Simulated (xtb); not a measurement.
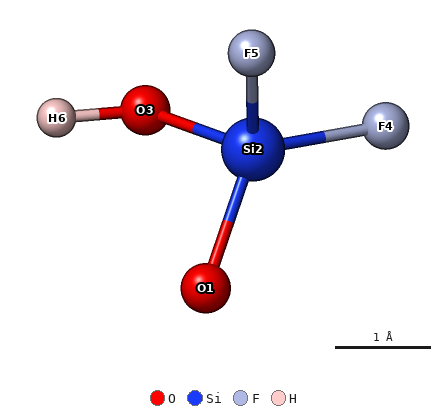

Figure 1. The input geometry (ball-and-stick view, seen at a tilt; atoms are numbered from 1 in the order of the input). Bond lengths as drawn: F–Si 1.58 Å, H–O 0.96 Å and O–Si 1.57 to 1.64 Å.

## Run report: SiHO2F2, geometry relaxation (part 1 of 2)

- system: SiHO2F2, multiplicity 2, SMILES [O][Si](O)(F)F
- method: GFN2-xTB, ALPB solvent dmso (xtb 6.7.1)

The geometry comes from this level: GFN2-xTB.

**Input file (start.xyz)**
```
6

O      0.53758    -1.25740    -0.88238
Si    -0.24262     0.00480    -0.37591
O      0.22506    -0.06731     1.19202
F     -1.81847     0.01276    -0.36336
F      0.14882     1.40362    -1.01009
H      1.14962    -0.09647     1.43971
```

**File .CHRG**
```
0
```

**File .UHF**
```
1
```

Machine: 1 thread of Intel Xeon (Granite Rapids), 64 GiB of memory available, shared host.

Launched with:
```bash
xtb start.xyz --alpb dmso --gfn2 -o > out.txt 2> xtb.err
```

**The program's output**
```
* xtb version 6.7.1
   ID    Z sym.   atoms
    1    8 O      1, 3
    2   14 Si     2
    3    9 F      4, 5
    4    1 H      6

           -------------------------------------------------
          |                Calculation Setup                |
           -------------------------------------------------

          program call               : xtb start.xyz --alpb dmso --gfn2 -o
          coordinate file            : start.xyz
          omp threads                :                     1

           -------------------------------------------------
          |                 G F N 2 - x T B                 |
           -------------------------------------------------

      * Hamiltonian:
        H0-scaling (s, p, d)           1.850000    2.230000    2.230000
        zeta-weighting                 0.500000
      * Dispersion:
        s8                             2.700000
        a1                             0.520000
        a2                             5.000000
        s9                             5.000000
      * Repulsion:
        kExp                           1.500000    1.000000
        rExp                           1.000000
      * Coulomb:
        alpha                          2.000000
        third order                    shell-resolved
        anisotropic                    true
        a3                             3.000000
        a5                             4.000000
        cn-shift                       1.200000
        cn-exp                         4.000000
        max-rad                        5.000000

      * Solvation model:               ALPB
        Solvent                        dmso
        Parameter file                 internal GFN2-xTB/ALPB
        Dielectric constant                4.6680E+01
        Reference state                gsolv [1 M gas/solution]
        Free energy shift                  7.1947E-03 Eh       4.5147E+00 kcal/mol
        Temperature                        2.9815E+02 K
        Density                            1.1000E+00 kg/L
        Solvent mass                       7.8130E+01 g/mol
        Interaction kernel             P16
        Born radius scaling (c1)           1.7927E+00
        Born radii integrator          GBOBC
        Born offset                        0.0000E+00 a0       0.0000E+00 AA
        H-bond correction              true
        Ion screening                  false
        Surface tension                    1.0000E-05 Eh       1.5569E+01 dyn/cm
        Grid points                               230 per atom

          ...................................................
          :                      SETUP                      :
          :.................................................:
          :  # basis functions                  27          :
          :  # atomic orbitals                  26          :
          :  # shells                           12          :
          :  # electrons                        31          :
          :  max. iterations                   250          :
          :  Hamiltonian                  GFN2-xTB          :
          :  restarted?                      false          :
          :  GBSA solvation                   true          :
          :  PC potential                    false          :
          :  electronic temp.          300.0000000     K    :
          :  accuracy                    1.0000000          :
          :  -> integral cutoff          0.2500000E+02      :
          :  -> integral neglect         0.1000000E-07      :
          :  -> SCF convergence          0.1000000E-05 Eh   :
          :  -> wf. convergence          0.1000000E-03 e    :
          :  Broyden damping             0.4000000          :
          :  net charge                          0          :
          :  unpaired electrons                  1          :
          ...................................................

 iter      E             dE          RMSdq      gap      omega  full diag
   1    -19.9820098 -0.199820E+02  0.811E+00   10.51       0.0  T
   2    -20.0090392 -0.270293E-01  0.554E+00    9.71       1.0  T
   3    -19.9948200  0.142192E-01  0.291E+00    9.95       1.0  T
   4    -20.0188214 -0.240015E-01  0.140E+00    9.63       1.0  T
   5    -20.0233778 -0.455638E-02  0.346E-01    9.81       1.0  T
   6    -20.0234133 -0.355252E-04  0.121E-01    9.83       1.0  T
   7    -20.0234101  0.325065E-05  0.533E-02    9.86       1.0  T
   8    -20.0234147 -0.456440E-05  0.335E-02    9.83       1.2  T
   9    -20.0234197 -0.505346E-05  0.912E-03    9.84       4.5  T
  10    -20.0234200 -0.236884E-06  0.321E-03    9.84      12.7  T
  11    -20.0234200 -0.206800E-07  0.149E-03    9.84      27.4  T
  12    -20.0234200 -0.107659E-07  0.220E-04    9.84     185.8  T
  13    -20.0234200 -0.116486E-09  0.108E-04    9.84     377.4  T

   *** convergence criteria satisfied after 13 iterations ***

         #    Occupation            Energy/Eh            Energy/eV
      -------------------------------------------------------------
         1        2.0000           -0.9274097             -25.2361
       ...           ...                  ...                  ...
        10        2.0000           -0.5441115             -14.8060
        11        2.0000           -0.5378729             -14.6363
        12        2.0000           -0.5321355             -14.4801
        13        2.0000           -0.5304913             -14.4354
        14        2.0000           -0.5260330             -14.3141
        15        1.9999           -0.5167625             -14.0618
        16        1.0001           -0.4985093             -13.5651 (HOMO)
        17                         -0.1369532              -3.7267 (LUMO)
        18                         -0.0952820              -2.5928
        19                         -0.0665426              -1.8107
        20                          0.0344256               0.9368
        21                          0.0541209               1.4727
       ...                                ...                  ...
        26                          1.0298428              28.0234
      -------------------------------------------------------------
                  HL-Gap            0.3615561 Eh            9.8384 eV
             Fermi-level           -0.4126836 Eh          -11.2297 eV

 SCC (total)                   0 d,  0 h,  0 min,  0.003 sec
 SCC setup                      ...        0 min,  0.000 sec (  4.527%)
 Dispersion                     ...        0 min,  0.000 sec (  0.625%)
 classical contributions        ...        0 min,  0.000 sec (  0.176%)
 integral evaluation            ...        0 min,  0.001 sec ( 17.227%)
 iterations                     ...        0 min,  0.002 sec ( 49.800%)
 molecular gradient             ...        0 min,  0.001 sec ( 25.661%)
 printout                       ...        0 min,  0.000 sec (  1.782%)

         :::::::::::::::::::::::::::::::::::::::::::::::::::::
         ::                     SUMMARY                     ::
         :::::::::::::::::::::::::::::::::::::::::::::::::::::
         :: total energy             -19.942529390281 Eh    ::
         :: total w/o Gsasa/hb       -19.932359183471 Eh    ::
         :: gradient norm              0.017952902857 Eh/a0 ::
         :: HOMO-LUMO gap              9.838442957541 eV    ::
         ::.................................................::
         :: SCC energy               -20.023419528503 Eh    ::
         :: -> isotropic ES            0.075223305513 Eh    ::
         :: -> anisotropic ES         -0.002035007543 Eh    ::
         :: -> anisotropic XC         -0.005793080016 Eh    ::
         :: -> dispersion             -0.002874364526 Eh    ::
         :: -> Gsolv                  -0.015759389092 Eh    ::
         ::    -> Gelec               -0.005589182282 Eh    ::
         ::    -> Gsasa               -0.008294123685 Eh    ::
         ::    -> Ghb                 -0.009070777174 Eh    ::
         ::    -> Gshift               0.007194694049 Eh    ::
         :: repulsion energy           0.080890138223 Eh    ::
         :: add. restraining           0.000000000000 Eh    ::
         :: total charge               0.000000000000 e     ::
         :::::::::::::::::::::::::::::::::::::::::::::::::::::

      -----------------------------------------------------------
     |                   =====================                   |
     |                        A N C O P T                        |
     |                   =====================                   |
     |               Approximate Normal Coordinate               |
     |                Rational Function Optimizer                |
      -----------------------------------------------------------
      -----------------------------------------------------------
     |                   =====================                   |
     |                        A N C O P T                        |
     |                   =====================                   |
     |               Approximate Normal Coordinate               |
     |                Rational Function Optimizer                |
      -----------------------------------------------------------

          ...................................................
          :                      SETUP                      :
          :.................................................:
          :   optimization level            normal          :
          :   max. optcycles                   200          :
          :   ANC micro-cycles                  20          :
          :   degrees of freedom                12          :
          :.................................................:
          :   RF solver                   davidson          :
          :   write xtbopt.log                true          :
          :   linear?                        false          :
          :   energy convergence         0.5000000E-05 Eh   :
          :   grad. convergence          0.1000000E-02 Eh/α :
          :   maxmium RF displ.          1.0000000          :
          :   Hlow (freq-cutoff)         0.1000000E-01      :
          :   Hmax (freq-cutoff)         5.0000000          :
          :   S6 in model hess.         20.0000000          :
          ...................................................

generating ANC from exact Hessian ...
Using Lindh-Hessian (1995)
 Shifting diagonal of input Hessian by    0.0000000000000000
 Lowest  eigenvalues of input Hessian
    0.000000    0.000000    0.000000    0.000000    0.000000    0.000000
    0.073995    0.087198    0.147479    0.230221    0.261076    0.294691
    0.354120    0.830967    1.248344    1.881243    2.156698    2.473381
 Highest eigenvalues
    0.354120    0.830967    1.248344    1.881243    2.156698    2.473381

........................................................................
.............................. CYCLE    1 ..............................
........................................................................

 iter      E             dE          RMSdq      gap      omega  full diag
   1    -20.0234200 -0.200234E+02  0.201E-05    9.84       0.0  T
   2    -20.0234200  0.603961E-13  0.183E-05    9.84    2228.7  T
   3    -20.0234200 -0.643041E-12  0.966E-06    9.84    4225.6  T
     SCC iter.                  ...        0 min,  0.000 sec
     gradient                   ...        0 min,  0.001 sec
 * total energy  :   -19.9425294 Eh     change       -0.4974510E-10 Eh
   gradient norm :     0.0179529 Eh/α   predicted     0.0000000E+00 (-100.00%)
   displ. norm   :     0.0368641 α      lambda       -0.3320884E-03
   maximum displ.:     0.0243412 α      in ANC's #2, #3, #7, ...

........................................................................
.............................. CYCLE    2 ..............................
........................................................................

 iter      E             dE          RMSdq      gap      omega  full diag
   1    -20.0222236 -0.200222E+02  0.125E-01    9.86       0.0  T
   2    -20.0222245 -0.915617E-06  0.779E-02    9.86       1.0  T
   3    -20.0222246 -0.128713E-06  0.247E-02    9.87       1.7  T
   4    -20.0222241  0.506592E-06  0.136E-02    9.86       3.0  T
   5    -20.0222248 -0.660853E-06  0.542E-03    9.86       7.5  T
   6    -20.0222248 -0.542471E-08  0.197E-03    9.86      20.7  T
   7    -20.0222248 -0.146203E-07  0.456E-04    9.86      89.5  T
   8    -20.0222248 -0.141373E-09  0.122E-04    9.86     334.4  T
     SCC iter.                  ...        0 min,  0.001 sec
     gradient                   ...        0 min,  0.001 sec
 * total energy  :   -19.9427937 Eh     change       -0.2643115E-03 Eh
   gradient norm :     0.0105676 Eh/α   predicted    -0.1662682E-03 ( -37.09%)
   displ. norm   :     0.0817757 α      lambda       -0.4274083E-03
   maximum displ.:     0.0609006 α      in ANC's #2, #3, #7, ...

........................................................................
.............................. CYCLE    3 ..............................
........................................................................

 iter      E             dE          RMSdq      gap      omega  full diag
   1    -20.0206906 -0.200207E+02  0.277E-01    9.92       0.0  T
   2    -20.0206942 -0.367684E-05  0.178E-01    9.93       1.0  T
   3    -20.0206753  0.189700E-04  0.804E-02    9.93       1.0  T
   4    -20.0206950 -0.197535E-04  0.421E-02    9.93       1.0  T
   5    -20.0206970 -0.194932E-05  0.105E-02    9.93       3.9  T
   6    -20.0206970  0.507348E-08  0.298E-03    9.93      13.7  T
   7    -20.0206970 -0.383256E-07  0.930E-04    9.93      43.9  T
   8    -20.0206970 -0.867260E-09  0.317E-04    9.93     129.0  T
     SCC iter.                  ...        0 min,  0.001 sec
     gradient                   ...        0 min,  0.001 sec
 * total energy  :   -19.9430605 Eh     change       -0.2668135E-03 Eh
   gradient norm :     0.0086362 Eh/α   predicted    -0.2151342E-03 ( -19.37%)
   displ. norm   :     0.0476757 α      lambda       -0.1242590E-03
   maximum displ.:     0.0387021 α      in ANC's #2, #3, #7, ...

........................................................................
.............................. CYCLE    4 ..............................
........................................................................

 iter      E             dE          RMSdq      gap      omega  full diag
   1    -20.0206028 -0.200206E+02  0.158E-01    9.97       0.0  T
   2    -20.0206030 -0.230885E-06  0.106E-01    9.98       1.0  T
   3    -20.0205843  0.187163E-04  0.769E-02    9.97       1.0  T
   4    -20.0206063 -0.220536E-04  0.177E-02    9.98       2.3  T
   5    -20.0206064 -0.719900E-07  0.570E-03    9.98       7.2  T
   6    -20.0206064 -0.211558E-07  0.722E-04    9.98      56.5  T
   7    -20.0206064 -0.776446E-10  0.292E-04    9.98     139.7  T
     SCC iter.                  ...        0 min,  0.001 sec
     gradient                   ...        0 min,  0.001 sec
 * total energy  :   -19.9431502 Eh     change       -0.8965876E-04 Eh
   gradient norm :     0.0088072 Eh/α   predicted    -0.6227197E-04 ( -30.55%)
   displ. norm   :     0.0455283 α      lambda       -0.1178943E-03
   maximum displ.:     0.0377568 α      in ANC's #2, #3, #9, ...

........................................................................
.............................. CYCLE    5 ..............................
........................................................................

 iter      E             dE          RMSdq      gap      omega  full diag
   1    -20.0213534 -0.200214E+02  0.147E-01   10.03       0.0  T
   2    -20.0213520  0.135524E-05  0.104E-01   10.04       1.0  T
   3    -20.0213427  0.932627E-05  0.791E-02   10.03       1.0  T
   4    -20.0213598 -0.171287E-04  0.117E-02   10.03       3.5  T
   5    -20.0213598 -0.110146E-08  0.474E-03   10.03       8.6  T
   6    -20.0213599 -0.198750E-07  0.152E-03   10.03      26.8  T
   7    -20.0213599 -0.721243E-08  0.322E-04   10.03     126.7  T
   8    -20.0213599 -0.203819E-10  0.135E-04   10.03     301.6  T
     SCC iter.                  ...        0 min,  0.001 sec
     gradient                   ...        0 min,  0.001 sec
 * total energy  :   -19.9432286 Eh     change       -0.7838593E-04 Eh
   gradient norm :     0.0050099 Eh/α   predicted    -0.5906838E-04 ( -24.64%)
   displ. norm   :     0.0200170 α      lambda       -0.3649896E-04
   maximum displ.:     0.0155344 α      in ANC's #2, #1, #9, ...

........................................................................
.............................. CYCLE    6 ..............................
........................................................................
```

Timing: the xtb run behind this (6 atoms in its input) took 0.05 s of wall time on one thread of Intel Xeon 6975P-C (Granite Rapids). The machine was shared with other jobs, which can slow a run.
